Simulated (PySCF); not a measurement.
# C7H12O: a tour of settings, part 3 of 3

PySCF 2.14.0. Atoms count from 0. Earlier steps stand in the parts before.

**6. Indirect couplings: PBE0/def2-SVP**

What the job is given:

```
{"job": {"kind": "j", "xc": "PBE0", "basis": "def2-SVP"}, "charge": 0, "multiplicity": 1}
C      3.573725     0.415784     0.073408
C      2.450803     0.123490    -0.561964
O      1.321502    -0.225407     0.106684
C      0.298220    -0.848083    -0.556127
C      0.426824    -1.541581    -1.680297
C     -1.002841    -0.664814     0.172924
C     -1.461941     0.796217     0.124818
C     -2.779182     0.991401     0.863299
H      4.440963     0.743908    -0.466257
H      3.646457     0.340928     1.143154
H      2.361898     0.194195    -1.640619
H     -0.430274    -2.002565    -2.133090
H      1.370620    -1.692383    -2.173550
H     -0.862460    -0.957031     1.216156
H     -1.762454    -1.308101    -0.270788
H     -0.690573     1.423694     0.575340
H     -1.577563     1.100952    -0.918154
H     -3.566443     0.397477     0.403845
H     -3.078995     2.036316     0.838832
H     -2.683435     0.686279     1.902989
```

With the program's defaults for keys left out, this is: PBE0/def2-SVP indirect spin-spin coupling, non-relativistic, gas phase.

The log of the run:

```text
coarse grid: 16128 points
cycle   1  E = -348.3360996086  dE =  9.166e-01  |g| = 5.688e-01  |ddm| = 4.496e+00
cycle   2  E = -348.3126725482  dE =  2.343e-02  |g| = 6.710e-01  |ddm| = 1.128e+00
cycle   3  E = -348.4110784778  dE = -9.841e-02  |g| = 8.328e-02  |ddm| = 6.089e-01
cycle   4  E = -348.4126064504  dE = -1.528e-03  |g| = 2.824e-02  |ddm| = 1.117e-01
cycle   5  E = -348.4127945629  dE = -1.881e-04  |g| = 1.120e-02  |ddm| = 3.782e-02
cycle   6  E = -348.4128207747  dE = -2.621e-05  |g| = 3.906e-03  |ddm| = 1.286e-02
cycle   7  E = -348.4128240920  dE = -3.317e-06  |g| = 7.653e-04  |ddm| = 3.961e-03
final grid: 154128 points
cycle   8  E = -348.4728624827  dE = -3.954e-05  |g| = 1.185e-02  |ddm| = 4.063e-02
cycle   9  E = -348.4728360048  dE =  2.648e-05  |g| = 1.675e-02  |ddm| = 2.387e-02
cycle  10  E = -348.4728930993  dE = -5.709e-05  |g| = 2.409e-03  |ddm| = 1.451e-02
cycle  11  E = -348.4728944918  dE = -1.393e-06  |g| = 3.676e-04  |ddm| = 2.760e-03
cycle  12  E = -348.4728945231  dE = -3.132e-08  |g| = 1.255e-04  |ddm| = 4.592e-04
cycle  13  E = -348.4728945269  dE = -3.746e-09  |g| = 2.916e-05  |ddm| = 1.255e-04
cycle  14  E = -348.4728945271  dE = -1.988e-10  |g| = 7.868e-06  |ddm| = 3.865e-05
converged SCF energy = -348.4728945271

Indirect spin-spin couplings (Hz)
  i      j    bonds     total        FC       PSO       DSO        SD
  0 C    1 C    1    221.595   229.608    -8.200     0.186         -
  0 C    2 O    2    -18.653   -19.634     0.962     0.018         -
  0 C    3 C    3      6.582     6.523     0.153    -0.094         -
  0 C    4 C    4      0.526     0.595    -0.008    -0.061         -
  0 C    8 H    1    222.835   221.805     0.386     0.644         -
  0 C    9 H    1    214.321   213.275     0.362     0.684         -
  0 C   10 H    2      2.396     3.761    -0.856    -0.509         -
  0 C   11 H    5     -0.591    -0.482     0.211    -0.321         -
  0 C   12 H    5     -0.538    -0.552     0.111    -0.098         -
  0 C   13 H    5     -0.184    -0.101     0.077    -0.160         -
  1 C    2 O    1     19.941    17.048     3.045    -0.152         -
  1 C    3 C    2     -3.913    -3.589    -0.302    -0.021         -
  1 C    4 C    3      7.393     7.418    -0.044     0.018         -
  1 C    5 C    3      4.617     4.647     0.046    -0.076         -
  1 C    6 C    4     -0.289    -0.286     0.018    -0.021         -
  1 C    8 H    2      1.645     3.311    -1.236    -0.429         -
  1 C    9 H    2    -12.887   -11.105    -1.344    -0.438         -
  1 C   10 H    1    232.576   231.759    -0.287     1.105         -
  1 C   11 H    4      0.525     0.654     0.200    -0.329         -
  1 C   12 H    4      0.533     0.415    -0.233     0.352         -
  1 C   13 H    4     -0.627    -0.500     0.173    -0.301         -
  1 C   14 H    4      1.399     1.541     0.214    -0.356         -
  2 O    3 C    1     23.447    20.603     3.018    -0.174         -
  2 O    4 C    2      0.272    -1.472     1.719     0.025         -
  2 O    5 C    2    -19.356   -19.586     0.255    -0.026         -
  2 O    6 C    3     -0.712    -0.756     0.067    -0.024         -
  2 O    7 C    4      0.220     0.218    -0.013     0.014         -
  2 O    8 H    3    -12.401   -12.763     0.089     0.273         -
  2 O    9 H    3     -4.227    -4.538     0.358    -0.047         -
  2 O   10 H    2     -2.726    -2.895     0.024     0.145         -
  2 O   11 H    3     -4.263    -4.877     0.333     0.280         -
  2 O   12 H    3     -2.288    -2.609     0.287     0.034         -
  2 O   13 H    3     -2.000    -1.887     0.008    -0.122         -
  2 O   14 H    3    -10.510   -10.724    -0.009     0.223         -
  2 O   17 H    5     -0.343    -0.374    -0.069     0.100         -
  3 C    4 C    1    208.500   216.244    -7.987     0.244         -
  3 C    5 C    1    117.894   118.909    -1.314     0.299         -
  3 C    6 C    2     -8.653    -8.570    -0.151     0.067         -
  3 C    7 C    3      9.762     9.772     0.028    -0.039         -
  3 C    8 H    4      0.900     1.044     0.188    -0.333         -
  3 C    9 H    4     -0.414    -0.303     0.172    -0.283         -
  3 C   10 H    3      3.747     3.895    -0.295     0.146         -
  3 C   11 H    2     -0.808     0.814    -1.344    -0.277         -
  3 C   12 H    2     -9.124    -7.400    -1.399    -0.325         -
  3 C   13 H    2    -13.641   -13.674    -0.080     0.113         -
  3 C   14 H    2     -3.342    -3.160    -0.269     0.087         -
  3 C   15 H    3      2.218     2.201    -0.168     0.185         -
  3 C   16 H    3      2.206     2.076    -0.110     0.241         -
  3 C   17 H    4     -0.227    -0.201     0.102    -0.128         -
  3 C   18 H    4      1.391     1.438     0.168    -0.215         -
  3 C   19 H    4     -0.260    -0.232     0.109    -0.137         -
  4 C    5 C    2      6.891     7.129    -0.217    -0.021         -
  4 C    6 C    3      5.854     5.803     0.086    -0.036         -
  4 C    8 H    5     -0.523    -0.424     0.098    -0.198         -
  4 C    9 H    5     -0.279    -0.160     0.138    -0.257         -
  4 C   10 H    4      0.368     0.271    -0.203     0.300         -
  4 C   11 H    1    221.463   220.301     0.397     0.766         -
  4 C   12 H    1    212.124   210.871     0.455     0.798         -
  4 C   13 H    3      6.556     6.715     0.221    -0.381         -
  4 C   14 H    3      2.632     2.794    -0.251     0.088         -
  4 C   15 H    4     -0.444    -0.390     0.200    -0.254         -
  4 C   16 H    4     -0.382    -0.404    -0.014     0.036         -
  4 C   18 H    5      0.266     0.321     0.161    -0.215         -
  5 C    6 C    1     79.553    79.639    -0.320     0.234         -
  5 C    7 C    2     -1.787    -1.650    -0.156     0.019         -
  5 C    8 H    5      0.231     0.309     0.170    -0.248         -
  5 C   10 H    4     -0.257    -0.186     0.160    -0.231         -
  5 C   11 H    3      4.835     4.882    -0.121     0.073         -
  5 C   12 H    3      8.845     9.051     0.240    -0.446         -
  5 C   13 H    1    163.631   162.030     0.579     1.021         -
  5 C   14 H    1    167.541   165.968     0.569     1.004         -
  5 C   15 H    2     -7.174    -7.239     0.081    -0.017         -
  5 C   16 H    2     -6.392    -6.416     0.059    -0.035         -
  5 C   17 H    3      2.494     2.436    -0.009     0.067         -
  5 C   18 H    3     12.388    12.517     0.258    -0.387         -
  5 C   19 H    3      3.124     3.070    -0.028     0.082         -
  6 C    7 C    1     81.095    81.092    -0.178     0.181         -
  6 C   11 H    4     -1.714    -1.693     0.062    -0.083         -
  6 C   12 H    4     -1.778    -1.707     0.195    -0.266         -
  6 C   13 H    2     -8.578    -8.667     0.134    -0.045         -
  6 C   14 H    2     -7.064    -7.118     0.125    -0.071         -
  6 C   15 H    1    165.712   164.193     0.576     0.943         -
  6 C   16 H    1    163.317   161.751     0.644     0.922         -
  6 C   17 H    2     -7.156    -7.181     0.189    -0.164         -
  6 C   18 H    2     -5.712    -5.747     0.216    -0.181         -
  6 C   19 H    2     -7.073    -7.111     0.199    -0.161         -
  7 C   12 H    5      0.246     0.310     0.176    -0.240         -
  7 C   13 H    3      2.517     2.471     0.007     0.039         -
  7 C   14 H    3      2.423     2.381     0.007     0.035         -
  7 C   15 H    2     -6.963    -6.968     0.180    -0.175         -
  7 C   16 H    2     -6.652    -6.653     0.188    -0.187         -
  7 C   17 H    1    162.576   161.007     0.920     0.650         -
  7 C   18 H    1    168.751   167.197     0.934     0.620         -
  7 C   19 H    1    162.868   161.307     0.909     0.652         -
  8 H    9 H    2     -6.162    -5.380     2.830    -3.612         -
  8 H   10 H    3      5.229     5.652     0.133    -0.555         -
  8 H   12 H    6      0.253     0.364     0.123    -0.234         -
  8 H   13 H    6     -0.243     0.071     0.583    -0.897         -
  8 H   14 H    6     -0.160     0.177     0.675    -1.012         -
  8 H   15 H    7     -0.179    -0.017     0.231    -0.393         -
  8 H   16 H    7     -0.199    -0.011     0.346    -0.534         -
  8 H   17 H    8     -0.194     0.004     0.430    -0.628         -
  8 H   19 H    8     -0.172    -0.001     0.350    -0.521         -
  9 H   10 H    3      8.577    10.091     1.722    -3.236         -
  9 H   14 H    6     -0.241     0.060     0.600    -0.901         -
  9 H   16 H    7     -0.216    -0.011     0.398    -0.602         -
  9 H   17 H    8     -0.161     0.003     0.364    -0.528         -
 10 H   11 H    5     -0.557    -0.268     0.599    -0.887         -
 10 H   12 H    5      0.397    -0.496    -1.767     2.660         -
 10 H   13 H    5     -0.409     0.017     0.932    -1.359         -
 10 H   14 H    5     -0.416    -0.089     0.702    -1.029         -
 10 H   17 H    7     -0.171     0.000     0.423    -0.594         -
 10 H   19 H    7     -0.203     0.001     0.490    -0.693         -
 11 H   12 H    2     -6.752    -6.138     2.596    -3.209         -
 11 H   13 H    4     -1.654    -1.247     0.788    -1.195         -
 11 H   14 H    4      0.647     0.113    -1.291     1.825         -
 11 H   15 H    5     -0.282     0.081     0.748    -1.110         -
 11 H   16 H    5      0.176     0.097    -0.245     0.325         -
 11 H   18 H    6     -0.197    -0.004     0.479    -0.672         -
 11 H   19 H    6     -0.162     0.021     0.455    -0.638         -
 12 H   13 H    4     -1.112    -0.541     1.089    -1.660         -
 12 H   14 H    4      0.170     0.746     0.949    -1.525         -
 12 H   15 H    5     -0.249     0.089     0.698    -1.036         -
 12 H   17 H    6     -0.267    -0.020     0.544    -0.790         -
 12 H   18 H    6     -0.208     0.057     0.617    -0.882         -
 12 H   19 H    6     -0.247     0.038     0.649    -0.934         -
 13 H   14 H    2    -12.857   -12.547     1.578    -1.888         -
 13 H   15 H    3      2.458     2.382     0.121    -0.045         -
 13 H   16 H    3      8.535     9.379     1.805    -2.649         -
 13 H   17 H    4     -0.339    -0.200     0.348    -0.486         -
 13 H   18 H    4     -0.660    -0.239     0.997    -1.418         -
 13 H   19 H    4      0.273    -0.192    -1.001     1.467         -
 14 H   15 H    3      8.669     9.514     1.790    -2.635         -
 14 H   16 H    3      2.086     2.093     0.218    -0.224         -
 14 H   17 H    4      0.239    -0.193    -0.944     1.376         -
 14 H   18 H    4     -0.672    -0.232     1.025    -1.465         -
 14 H   19 H    4     -0.317    -0.202     0.277    -0.392         -
 15 H   16 H    2    -12.624   -12.297     1.564    -1.892         -
 15 H   17 H    3      9.760    10.660     1.870    -2.771         -
 15 H   18 H    3      2.400     2.500     0.274    -0.373         -
 15 H   19 H    3      2.204     2.309     0.325    -0.430         -
 16 H   17 H    3      2.580     2.688     0.312    -0.420         -
 16 H   18 H    3      1.939     2.081     0.337    -0.479         -
 16 H   19 H    3      9.631    10.543     1.892    -2.804         -
 17 H   18 H    2    -12.856   -12.282     2.118    -2.693         -
 17 H   19 H    2    -12.622   -12.091     2.064    -2.594         -
 18 H   19 H    2    -12.971   -12.395     2.109    -2.684         -
```

It took 38 s on 1 thread of Arm Neoverse V1, shared host; peak memory 0.88 GiB.

The basis is not made for couplings: without tight functions at the nuclei these values are rough.

In short: J(C1,H10) 232.6 Hz, J(C0,H8) 222.8 Hz, J(C0,C1) 221.6 Hz (means over like pairs).

**7. Run by run: electronic excitations**

Excitations and ground-state properties, with basis size and wall time:

| run | lowest singlet (eV) | brightest (eV) | f | gap (eV) | α (Å³) | μ (D) | functions | time |
| --- | --- | --- | --- | --- | --- | --- | --- | --- |
| HF/pcSseg-1 | 7.19 | 7.19 | 0.629 | 13.17 | 11.65 | 0.94 | 196 | 10 s |
| BLYP/def2-SVPD | 5.14 | 5.14 | 0.171 | 4.48 | 14.39 | 0.72 | 259 | 72 s |

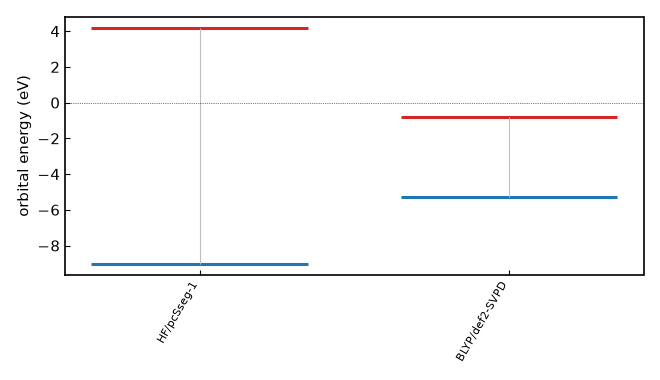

HOMO (blue) and LUMO (red) run by run.

**8. Comparing the runs: spin-spin couplings**

Couplings (Hz), each a mean over the pairs like the one named, with basis size and wall time:

| run | C1–H10 | C4–H11 | C0–H8 | C0–H9 | C4–H12 | C5–H13 | C6–H15 | functions | time |
| --- | --- | --- | --- | --- | --- | --- | --- | --- | --- |
| PW91/3-21G | 122.1 | 117.2 | 116.8 | 113.1 | 111.2 | 103.4 | 101.6 | 96 | 17 s |
| PBE0/def2-SVP | 232.6 | 221.5 | 222.8 | 214.3 | 212.1 | 165.6 | 164.5 | 172 | 38 s |

**9. Summary of results**

This closing draws on all 3 parts.

| quantity | value |
| --- | --- |
| 13C shifts against TMS (BLYP/pcSseg-1) | 172.9, 154.3, 95.6, 85.3, 46.8, 31.0, 18.3 ppm |
| 1H shifts against TMS (BLYP/pcSseg-1, means over atoms taken as alike) | 6.66, 4.73, 4.35, 4.11, 3.96, 2.09, 1.62, 1.07 ppm |
| 17O shifts against H2O (BLYP/pcSseg-1) | 227.2 ppm |
| lowest singlet (HF/pcSseg-1) | 7.19 eV (173 nm), f = 0.629 |
| largest coupling of the table (PW91/3-21G) | 1J(C,H) C1–H10, 122.1 Hz |
| range of the lowest singlet | 5.14 to 7.19 eV |
| range of J(C1,H10), mean over like pairs | 122.1 to 232.6 Hz |

What this shows: Single values in the summary come from the first run of each kind that ended normally (BLYP/pcSseg-1; HF/pcSseg-1; PW91/3-21G), which need not be the best level. H10 (hydrogen on an alkene carbon bearing oxygen) lies farthest downfield among hydrogen, at 6.66 ppm; olefinic region. The lowest singlet, at 7.19 eV, is HOMO→LUMO 0.71, HOMO→LUMO+1 0.13 and is bright. The basis of HF/pcSseg-1 has no diffuse functions, so Rydberg states are missing and the high states are unreliable. In the run at PW91/3-21G, the largest coupling of the table is C1–H10, 122.1 Hz, of which the Fermi-contact term gives 120.7 Hz. Couplings across rotatable bonds belong to this one conformer; where others are populated, the observed values are averages, and the simulated multiplets take (2 J gauche + J anti)/3 across rotating chain bonds. The lowest singlet runs from 5.14 eV (BLYP/def2-SVPD) to 7.19 eV (HF/pcSseg-1), while the orbital gap spans 4.48 to 13.17 eV. The lowest state need not be the same one in every run. The runs solved for a few states only, so the brightest column depends on that window. The coupling C1–H10, as a mean over pairs of its kind, runs from 122.1 Hz (PW91/3-21G) to 232.6 Hz (PBE0/def2-SVP). Couplings from bases without tight functions are rough.
